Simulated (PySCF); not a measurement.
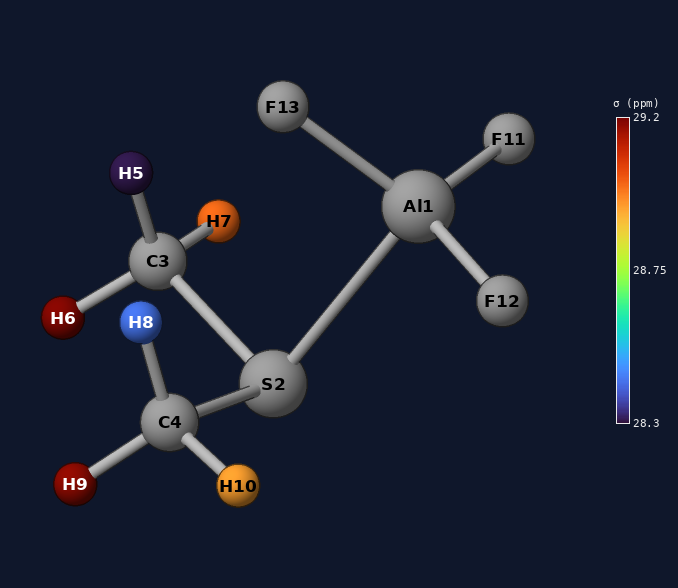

Atoms are coloured by their isotropic NMR shieldings (H only, the others grey). The geometry was computed by an optimisation with PBE0-D3(BJ)/def2-SVP. No frequency run is at hand to confirm it as a minimum. Properties computed with GIAO PBE0/pcSseg-1 (pcSseg-2 on Al) NMR shielding, non-relativistic, gas phase (PySCF 2.14.0).

List the isotropic NMR shieldings of the H atoms.

```
atom  σ (ppm)
  H5    28.31
  H6    29.19
  H7    29.00
  H8    28.43
  H9    29.17
 H10    28.93
```

The PBE0/pcSseg-1 Al:pcSseg-2 NMR shielding run behind this (13 atoms in its input) took 43 s (wall time) on one thread of Intel Xeon at 2.7 GHz, with a peak memory of 1.1 GiB. The host was shared with other jobs.
